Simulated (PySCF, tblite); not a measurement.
# C₃H₁₂N₂SeSi₂: geometry, infrared bands and NMR shifts

Aim: predict the infrared bands and NMR shifts of C₃H₁₂N₂SeSi₂ (`C=C[Se][Si@@H](NC)N[SiH3]`).

The runs use tblite 0.8.0 and PySCF 2.14.0, with density-fitted response routines of our own; the level of theory stands in each step. All values are computed, except where a source is named. Atoms count from 0, in the outputs and in this text.

## Step 1: The molecule as given

20 atoms, charge 0, multiplicity 1; geometry from: force field or distance geometry start.

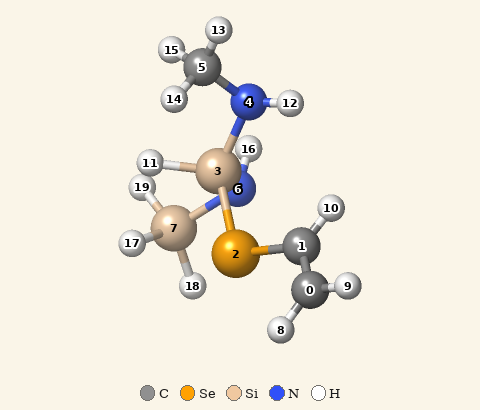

The starting geometry (carbon grey, selenium orange, silicon light orange, nitrogen blue, hydrogen white), atoms numbered.

## Step 2: Optimising the geometry with GFN2-xTB

What the job is given:

```
{"job": {"kind": "relax", "xc": "GFN2-xTB", "basis": "xTB"}, "charge": 0, "multiplicity": 1}
C      4.009900    -0.940000     0.129400
C      2.836500    -0.383200    -0.233000
Se     1.221600    -1.150800     0.367600
Si    -0.641300     0.056500    -0.056400
N     -0.405200     1.756900    -0.390000
C     -0.676300     2.517200     0.785100
N     -1.633400    -0.782800    -1.287400
Si    -2.566400    -2.037000    -0.425100
H      4.070700    -1.831100     0.760200
H      4.951000    -0.501300    -0.203800
H      2.824800     0.483100    -0.842500
H     -1.463700    -0.012200     1.199900
H      0.425400     2.017500    -0.918000
H     -0.282600     3.537900     0.783400
H     -0.241700     1.968100     1.667100
H     -1.790300     2.506800     0.924800
H     -2.233800    -0.099400    -1.794600
H     -2.037500    -2.134200     0.941000
H     -2.412600    -3.352700    -1.059200
H     -3.960200    -1.608700    -0.351600
```

Run with:

```console
OMP_NUM_THREADS=1 python probes_run.py task.json out
```

One launch serves the whole session: the jobs run in the order shown.

The log of the run:

```text
step      E/eV     max force
  0    -681.04045    1.915
  1    -681.20430    1.176
  2    -681.28098    0.758
  3    -681.31995    0.513
  4    -681.37166    0.599
  5    -681.40613    0.604
  6    -681.45890    0.573
  7    -681.49864    0.426
  8    -681.54019    0.564
  9    -681.57774    0.620
 10    -681.61306    0.533
 11    -681.64671    0.430
 12    -681.68271    0.418
 13    -681.72162    0.403
 14    -681.75840    0.624
 15    -681.78618    0.764
 16    -681.81252    0.675
 17    -681.83678    0.430
 18    -681.85485    0.245
 19    -681.86572    0.212
 20    -681.88015    0.202
 21    -681.88904    0.210
 22    -681.89761    0.296
 23    -681.90468    0.260
 24    -681.91117    0.187
 25    -681.91765    0.200
 26    -681.92498    0.298
 27    -681.93386    0.343
 28    -681.94285    0.279
 29    -681.95077    0.237
 30    -681.95704    0.172
 31    -681.96293    0.182
 32    -681.96898    0.199
 33    -681.97544    0.208
 34    -681.98231    0.222
 35    -681.99044    0.183
 36    -681.99874    0.235
 37    -682.00758    0.212
 38    -682.01625    0.252
 39    -682.02406    0.239
 40    -682.03013    0.232
 41    -682.03639    0.237
 42    -682.04308    0.182
 43    -682.05040    0.184
 44    -682.05442    0.214
 45    -682.05752    0.132
 46    -682.05970    0.104
 47    -682.06222    0.112
 48    -682.06448    0.102
 49    -682.06642    0.110
 50    -682.06801    0.099
 51    -682.06991    0.120
 52    -682.07233    0.131
 53    -682.07479    0.098
 54    -682.07663    0.105
 55    -682.07800    0.086
 56    -682.07944    0.115
 57    -682.08118    0.120
 58    -682.08287    0.088
 59    -682.08377    0.060
 60    -682.08456    0.073
 61    -682.08551    0.087
 62    -682.08693    0.100
 63    -682.08856    0.094
 64    -682.09036    0.090
 65    -682.09231    0.106
 66    -682.09474    0.107
 67    -682.09776    0.180
 68    -682.10158    0.226
 69    -682.10566    0.213
 70    -682.10973    0.177
 71    -682.11284    0.171
 72    -682.11604    0.149
 73    -682.11913    0.150
 74    -682.12248    0.117
 75    -682.12436    0.212
 76    -682.12639    0.229
 77    -682.12803    0.090
 78    -682.13022    0.116
 79    -682.13201    0.121
 80    -682.13513    0.118
 81    -682.13807    0.118
 82    -682.14037    0.111
 83    -682.14285    0.156
 84    -682.14438    0.173
 85    -682.14714    0.176
 86    -682.14963    0.132
 87    -682.15189    0.096
 88    -682.15300    0.080
 89    -682.15425    0.106
 90    -682.15572    0.106
 91    -682.15700    0.070
 92    -682.15802    0.069
 93    -682.15896    0.079
 94    -682.16026    0.115
 95    -682.16193    0.096
 96    -682.16332    0.081
 97    -682.16404    0.060
 98    -682.16452    0.077
 99    -682.16490    0.047
100    -682.16543    0.049
101    -682.16606    0.068
102    -682.16691    0.059
103    -682.16764    0.054
104    -682.16821    0.048
105    -682.16869    0.047
106    -682.16921    0.051
107    -682.16983    0.056
108    -682.17049    0.052
109    -682.17105    0.048
110    -682.17146    0.054
111    -682.17182    0.054
112    -682.17229    0.051
113    -682.17287    0.049
114    -682.17347    0.063
115    -682.17399    0.056
116    -682.17443    0.047
117    -682.17492    0.053
118    -682.17558    0.057
119    -682.17659    0.090
120    -682.17770    0.105
121    -682.17867    0.095
122    -682.17948    0.088
123    -682.18044    0.097
124    -682.18155    0.102
125    -682.18368    0.105
126    -682.18592    0.121
127    -682.18757    0.154
128    -682.18780    0.232
129    -682.18965    0.082
130    -682.19012    0.063
131    -682.19067    0.059
132    -682.19153    0.092
133    -682.19215    0.084
134    -682.19290    0.075
135    -682.19352    0.059
136    -682.19393    0.071
137    -682.19434    0.082
138    -682.19490    0.078
139    -682.19538    0.048
140    -682.19580    0.054
141    -682.19629    0.069
142    -682.19706    0.097
143    -682.19809    0.112
144    -682.19901    0.172
145    -682.19947    0.071
146    -682.20031    0.061
147    -682.20088    0.064
148    -682.20192    0.071
149    -682.20292    0.078
150    -682.20398    0.073
151    -682.20490    0.108
152    -682.20627    0.099
153    -682.20807    0.109
154    -682.20941    0.092
155    -682.21062    0.075
156    -682.21146    0.067
157    -682.21238    0.065
158    -682.21330    0.066
159    -682.21394    0.056
160    -682.21428    0.061
161    -682.21470    0.040
162    -682.21515    0.053
163    -682.21567    0.053
164    -682.21607    0.060
165    -682.21646    0.059
166    -682.21682    0.052
167    -682.21728    0.048
168    -682.21771    0.053
169    -682.21808    0.038
170    -682.21835    0.035
171    -682.21854    0.052
172    -682.21875    0.050
173    -682.21901    0.046
174    -682.21943    0.051
175    -682.21977    0.044
176    -682.22029    0.055
177    -682.22072    0.040
178    -682.22107    0.068
179    -682.22149    0.045
180    -682.22181    0.038
181    -682.22221    0.053
182    -682.22254    0.037
183    -682.22292    0.054
184    -682.22304    0.053
185    -682.22336    0.043
186    -682.22353    0.052
187    -682.22380    0.059
188    -682.22424    0.042
189    -682.22473    0.069
190    -682.22516    0.060
191    -682.22551    0.053
192    -682.22580    0.039
193    -682.22601    0.029
194    -682.22614    0.037
195    -682.22634    0.036
196    -682.22656    0.050
197    -682.22688    0.040
198    -682.22720    0.058
199    -682.22757    0.042
200    -682.22785    0.026
201    -682.22809    0.036
202    -682.22818    0.053
203    -682.22827    0.037
204    -682.22834    0.019
205    -682.22845    0.021
206    -682.22858    0.024
207    -682.22870    0.032
208    -682.22878    0.024
209    -682.22886    0.027
210    -682.22897    0.030
211    -682.22923    0.045
212    -682.22940    0.049
213    -682.22959    0.039
214    -682.22974    0.035
215    -682.22989    0.025
216    -682.22999    0.019
217    -682.23004    0.014
218    -682.23008    0.011
219    -682.23012    0.014
220    -682.23015    0.013
221    -682.23017    0.012
222    -682.23019    0.012
223    -682.23022    0.010
224    -682.23025    0.009
```

The steps of the relaxation: (not every step is listed)

```tsv
step	energy from step 0 (eV)	largest force (eV/Å)
0	0.0000	1.9147
1	-0.1639	1.1762
2	-0.2405	0.7578
3	-0.2795	0.5134
4	-0.3312	0.5988
5	-0.3657	0.6038
6	-0.4185	0.5727
7	-0.4582	0.4263
8	-0.4997	0.5638
29	-0.9103	0.2374
50	-1.0276	0.0991
71	-1.0724	0.1712
92	-1.1176	0.0691
113	-1.1324	0.0487
134	-1.1525	0.0747
155	-1.1702	0.0750
176	-1.1798	0.0546
197	-1.1864	0.0402
218	-1.1896	0.0107
219	-1.1897	0.0136
220	-1.1897	0.0129
221	-1.1897	0.0118
222	-1.1897	0.0120
223	-1.1898	0.0102
224	-1.1898	0.0090
```

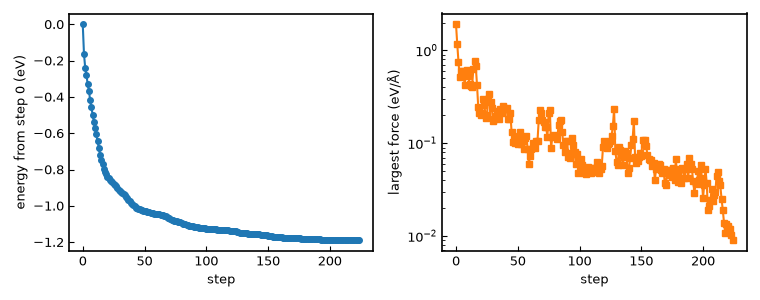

Energy and force, step by step.

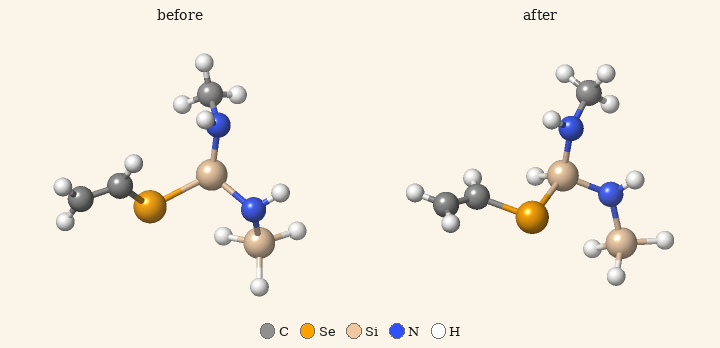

Before and after, at one scale.

Distances of close pairs at the start and the end, largest changes first:

```tsv
bond	before (Å)	after (Å)	change (Å)
Si3–N6	1.790	1.722	-0.068
N6–Si7	1.785	1.736	-0.049
Si3–N4	1.749	1.712	-0.037
C5–H15	1.123	1.087	-0.036
Si3–H11	1.503	1.468	-0.035
N6–H16	1.042	1.007	-0.034
Se2–Si3	2.260	2.294	+0.034
C5–H14	1.126	1.094	-0.032
```

The final coordinates are the input of the step that follows.

## Step 3: Harmonic vibrations with GFN2-xTB

What the job is given:

```
{"job": {"kind": "ir", "xc": "GFN2-xTB", "basis": "xTB"}, "charge": 0, "multiplicity": 1}
C      3.984939    -1.042956    -0.018676
C      2.712497    -0.792649     0.238844
Se     1.289454    -1.149962    -0.974379
Si    -0.331477     0.026255     0.145149
N     -0.112599     1.667891    -0.289471
C     -0.913039     2.743650     0.243979
N     -1.920513    -0.427622    -0.338460
Si    -2.614122    -2.018591    -0.294264
H      4.299548    -1.459338    -0.960832
H      4.754239    -0.840339     0.708231
H      2.388822    -0.377069     1.183958
H     -0.198605    -0.319796     1.565788
H      0.816330     1.970096    -0.542306
H     -0.997920     3.547230    -0.489806
H     -0.492900     3.156763     1.166173
H     -1.905418     2.359113     0.463531
H     -2.341638     0.205534    -0.998828
H     -2.407593    -2.513712     1.064932
H     -1.988580    -2.918150    -1.266979
H     -4.026572    -1.805671    -0.609620
```

The log of the run:

```text
mode    cm-1     km/mol
  1      -4.9      0.82
  2      28.8      0.55
  3      44.7      0.16
  4      69.8      0.16
  5      70.5      0.76
  6     104.0      1.15
  7     113.2      0.14
  8     121.8      0.27
  9     147.5      2.69
 10     207.9      5.73
 11     217.7     11.17
 12     276.1      4.53
 13     321.7      4.47
 14     351.9     25.78
 15     409.3    132.79
 16     490.2     70.89
 17     533.1      0.92
 18     563.4     15.50
 19     564.1     46.42
 20     580.4     28.46
 21     650.1    162.17
 22     690.5    254.35
 23     730.6    188.17
 24     752.4    210.83
 25     793.5    202.69
 26     810.3    493.09
 27     829.5      7.41
 28     851.6     15.13
 29     980.4     23.66
 30     984.9    243.64
 31     994.1     11.88
 32    1064.0     43.83
 33    1107.6      2.53
 34    1158.2     73.07
 35    1184.6    350.17
 36    1231.8     52.46
 37    1358.9    100.35
 38    1375.9      6.43
 39    1418.3      1.54
 40    1489.1      2.94
 41    1499.7      3.39
 42    1633.2     76.34
 43    2188.9    206.01
 44    2232.5    345.49
 45    2257.7    275.31
 46    2271.8    306.74
 47    2926.2     58.32
 48    2976.9     52.00
 49    3025.2     24.02
 50    3042.6     24.28
 51    3089.3     11.86
 52    3122.1     28.06
 53    3442.3      8.61
 54    3471.9      2.06
```

Which atoms move in the most intense modes:

```tsv
cm⁻¹	km/mol	atoms
690	254.3	H11 88 %
752	210.8	H19 53 %, H17 36 %
810	493.1	H17 24 %, H18 23 %, H19 19 %, Si7 12 %
985	243.6	N6 42 %, H16 23 %, Si3 12 %
1185	350.2	H16 67 %, N6 27 %
2232	345.5	H18 91 %
2258	275.3	H19 92 %
2272	306.7	H17 91 %
```

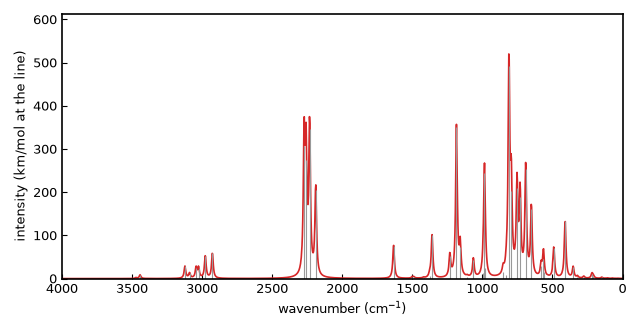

The infrared spectrum from these modes, unscaled. Lines are broadened to a width of 14 cm⁻¹ (Lorentzian).

## Step 4: Nuclear shieldings: PBE0/pcSseg-1

The job, as its differences from that of step 3:

```diff
@@ -1,2 +1,2 @@
-{"job": {"kind": "ir", "xc": "GFN2-xTB", "basis": "xTB"}, "charge": 0, "multiplicity": 1}
+{"job": {"kind": "nmr", "xc": "PBE0", "basis": "pcSseg-1"}, "charge": 0, "multiplicity": 1}
 C      3.984939    -1.042956    -0.018676
```

With the program's defaults for keys left out, this is: GIAO PBE0/pcSseg-1 NMR shielding, non-relativistic, gas phase.

The log of the run:

```text
coarse grid: 75600 points
cycle   1  E = -3210.4515125887  dE = -2.844e-01  |g| = 8.659e-01  |ddm| = 4.196e+00
cycle   2  E = -3210.3941225352  dE =  5.739e-02  |g| = 8.582e-01  |ddm| = 1.163e+00
cycle   3  E = -3210.5240363965  dE = -1.299e-01  |g| = 2.198e-01  |ddm| = 8.967e-01
cycle   4  E = -3210.5347085692  dE = -1.067e-02  |g| = 4.452e-02  |ddm| = 2.332e-01
cycle   5  E = -3210.5350619033  dE = -3.533e-04  |g| = 2.093e-02  |ddm| = 5.006e-02
cycle   6  E = -3210.5351717098  dE = -1.098e-04  |g| = 3.193e-03  |ddm| = 1.824e-02
cycle   7  E = -3210.5351738831  dE = -2.173e-06  |g| = 1.402e-03  |ddm| = 4.475e-03
final grid: 157000 points
cycle   8  E = -3210.5351772145  dE =  5.153e-07  |g| = 2.016e-03  |ddm| = 3.847e-03
cycle   9  E = -3210.5351757514  dE =  1.463e-06  |g| = 3.073e-03  |ddm| = 5.059e-03
cycle  10  E = -3210.5351783052  dE = -2.554e-06  |g| = 2.940e-04  |ddm| = 2.985e-03
cycle  11  E = -3210.5351783256  dE = -2.033e-08  |g| = 3.094e-05  |ddm| = 2.452e-04
cycle  12  E = -3210.5351783258  dE = -2.137e-10  |g| = 7.713e-06  |ddm| = 3.451e-05
converged SCF energy = -3210.5351783258

GIAO shielding tensors (ppm)
atom      isotropic    diamagn.    paramagn.     s11        s22        s33       span
  0 C       61.118     251.978    -190.860    -59.104     82.575    159.884    218.988
  1 C       47.645     259.266    -211.620    -61.768     50.517    154.186    215.954
  2 Se    1729.679    3005.430   -1275.751   1318.726   1745.910   2124.402    805.677
  3 Si     356.921     882.573    -525.652    320.009    366.871    383.884     63.874
  4 N      228.098     326.805     -98.708    192.034    240.439    251.821     59.787
  5 C      156.526     241.778     -85.252    131.810    149.656    188.112     56.301
  6 N      249.982     327.785     -77.803    218.171    249.677    282.099     63.928
  7 Si     408.966     879.546    -470.580    362.960    400.594    463.343    100.383
  8 H       25.915      31.061      -5.146     21.892     23.942     31.911     10.019
  9 H       25.797      28.487      -2.690     21.515     24.639     31.238      9.723
 10 H       25.368      33.679      -8.311     21.734     23.349     31.020      9.286
 11 H       25.704      32.509      -6.805     22.903     23.995     30.213      7.310
 12 H       31.175      35.698      -4.523     21.028     32.427     40.070     19.042
 13 H       28.839      27.233       1.606     23.583     26.382     36.552     12.970
 14 H       28.798      27.841       0.958     23.029     26.713     36.653     13.624
 15 H       29.013      29.176      -0.164     23.751     28.836     34.452     10.701
 16 H       31.686      34.012      -2.326     22.889     30.055     42.115     19.226
 17 H       26.965      29.198      -2.233     23.648     25.298     31.949      8.301
 18 H       26.976      29.294      -2.318     22.404     26.441     32.084      9.680
 19 H       27.072      27.902      -0.830     23.187     25.131     32.900      9.713
```

Wall time 89 s (1 thread of Arm Neoverse N1, shared host); peak memory 1.1 GiB.

Shifts follow as δ = σ(reference) − σ, with reference shieldings (ppm) from runs at the same level and on the same kind of geometry: 1H TMS 31.72, 13C TMS 186.9, 29Si TMS 349.2, 15N NH3 267.7, 77Se Me2Se 1758. The references are single molecules in the gas phase, so shifts against H2O, NH3, PH3, H3PO4 or CFCl3 are not on the usual liquid scales and can be off by tens of ppm. Atoms listed in one row are averaged.

```tsv
atoms	environment	σ (ppm)	δ (ppm)
C1	alkene CH	47.6	139.3
C0	terminal =CH2 carbon	61.1	125.8
C5	methyl carbon bonded to N	156.5	30.4
H10	hydrogen on an alkene CH	25.37	6.35
H11	hydrogen on a silicon bonded to 2 N, Se	25.70	6.01
H9	hydrogen on a terminal =CH2 carbon	25.80	5.92
H8	hydrogen on a terminal =CH2 carbon	25.91	5.80
H17, H18, H19	hydrogen on a silicon bonded to N	27.00	4.71
H13, H14, H15	hydrogen on a methyl carbon bonded to N	28.88	2.83
H12	hydrogen on a nitrogen bonded to C, Si	31.17	0.54
H16	hydrogen on a nitrogen bonded to 2 Si	31.69	0.03
Se2	selenium bonded to C, Si	1730	29
Si3	silicon bonded to 2 N, Se, H	356.9	-7.8
Si7	silicon bonded to N, 3 H	409.0	-59.8
N4	nitrogen bonded to C, Si, H	228.1	39.6
N6	nitrogen bonded to 2 Si, H	250.0	17.7
```

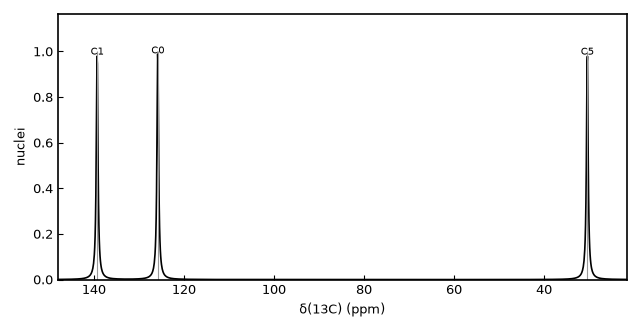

13C lines at the computed shifts, without couplings. Lines are broadened to a width of 0.44 ppm (Lorentzian).

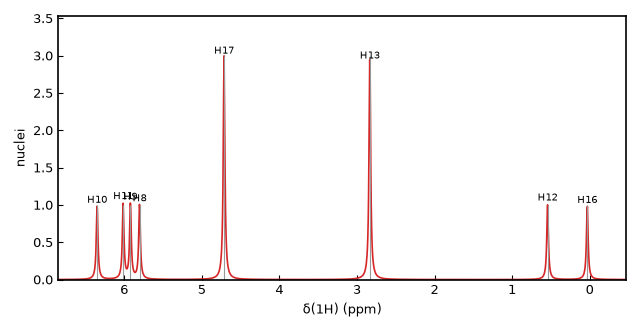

1H lines at the computed shifts, without couplings. Lines are broadened to a width of 0.03 ppm (Lorentzian).

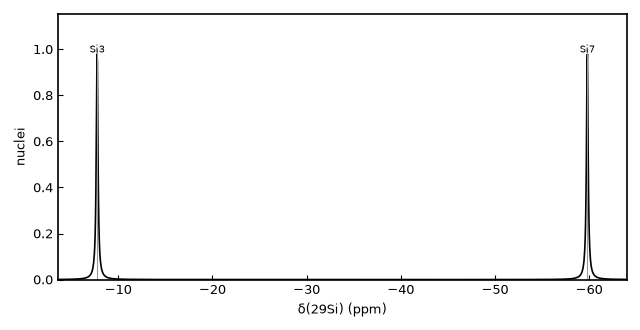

29Si lines at the computed shifts, without couplings. Lines are broadened to a width of 0.21 ppm (Lorentzian).

The run also stored atomic charges by several schemes (e):

```tsv
atoms	Mulliken	IAO	Hirshfeld	ESP fit
C0	-0.13	-0.33	-0.12	-0.46
C1	-0.32	-0.27	-0.08	-0.12
Se2	-0.31	-0.08	-0.04	-0.17
Si3	0.99	1.01	0.37	0.32
N4	-0.68	-0.68	-0.25	-0.59
C5	-0.10	-0.30	-0.07	0.12
N6	-0.83	-0.95	-0.33	-0.51
Si7	0.62	0.75	0.35	0.42
```

Hirshfeld charges:

C0 -0.12; C1 -0.08; Se2 -0.04; Si3 0.37; N4 -0.25; C5 -0.07; N6 -0.33; Si7 0.35; H8 0.04; H9 0.05; H10 0.04; H11 -0.09; H12 0.11; H13 0.04; H14 0.04; H15 0.05; H16 0.12; H17 -0.08; H18 -0.09; H19 -0.08

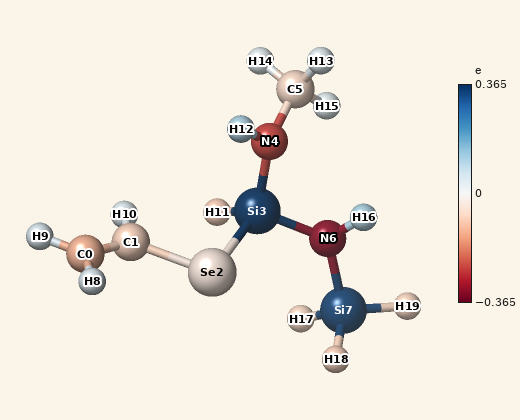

Hirshfeld charges, as colours on the atoms.

Mayer bond orders: C0–C1 1.92, C1–Se2 1.05, Se2–Si3 0.86, Si3–N4 1.04, N4–C5 0.96, Si3–N6 0.97, N6–Si7 0.94.

## Step 5: Summary of results

| quantity | value |
| --- | --- |
| strongest single infrared mode (GFN2-xTB) | 810 cm⁻¹, 493 km/mol |
| zero-point energy (GFN2-xTB) | 89.9 kcal/mol |
| 13C shifts against TMS (PBE0/pcSseg-1) | 139.3, 125.8, 30.4 ppm |
| 1H shifts against TMS (PBE0/pcSseg-1, means over atoms taken as alike) | 6.35, 6.01, 5.92, 5.80, 4.71, 2.83, 0.54, 0.03 ppm |
| 77Se shifts against Me2Se (PBE0/pcSseg-1) | 29 ppm |
| 29Si shifts against TMS (PBE0/pcSseg-1) | -7.8, -59.8 ppm |
| 15N shifts against NH3 (PBE0/pcSseg-1) | 39.6, 17.7 ppm |

In words: Over 224 steps the energy fell by 1.190 eV; of the close pairs, Si3–N6 changed most, 1.790 to 1.722 Å. The lowest mode is slightly imaginary (5i cm⁻¹), a soft motion within the noise of the Hessian, so the minimum is not strictly shown. The strongest single mode, at 810 cm⁻¹, is spread over several atoms, H17, H18, H19, Si7 among them. Unscaled tight-binding wavenumbers are off by several per cent, some by more. Its intensities can rank the bands wrongly. C1 (alkene CH) lies farthest downfield among carbon, at 139.3 ppm; as expected for a trigonal carbon in a double bond. The most deshielded hydrogen is H10 (hydrogen on an alkene CH), at 6.35 ppm: attached to an sp2 carbon and in the plane of the double bond. At PBE0/pcSseg-1: The widest tensor belongs to Se2: span 806 ppm, with a paramagnetic part of -1276 ppm. Spin-orbit coupling is left out, which matters for shieldings and couplings at and beside the heavy atoms.
